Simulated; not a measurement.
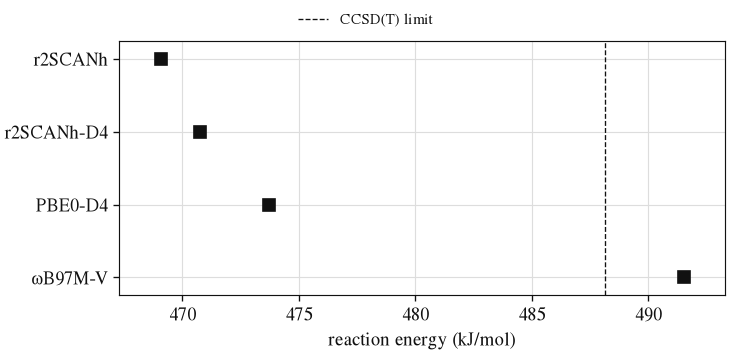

Electronic reaction energy of Si₂NH₆Cl ([SiH3]N[SiH2]Cl) → Cl ([Cl]) [doublet] + Si₂NH₆ ([SiH2]N[SiH3]) [doublet] (SMILES in brackets) at several levels (functionals in def2-TZVPP unless a basis is named), isolated molecules at PBE0-D4 triple-zeta geometries, minima by their frequencies, no zero-point or thermal terms. The line is frozen-core CCSD(T) at the basis limit (MP2 extrapolated from triple and quadruple zeta, plus CCSD(T) less MP2 in a smaller set). No dispersion term is added to r2SCANh. The limit lies 18.7 kJ/mol from CCSD(T)/def2-TZVPP, so the line itself is uncertain by a part of that.

What range do the values span, the line included?

Answer. From 469.1 kJ/mol (r2SCANh) to 491.5 kJ/mol (ωB97M-V).

Give the values.

Answer.
| level | kJ/mol | less CCSD(T) limit |
| --- | --- | --- |
| r2SCANh | 469.1 | −19.1 |
| r2SCANh-D4 | 470.7 | −17.4 |
| PBE0-D4 | 473.7 | −14.4 |
| ωB97M-V | 491.5 | 3.4 |
| CCSD(T) limit | 488.1 | 0.0 |

Known limits of this run: one conformer of each flexible molecule.
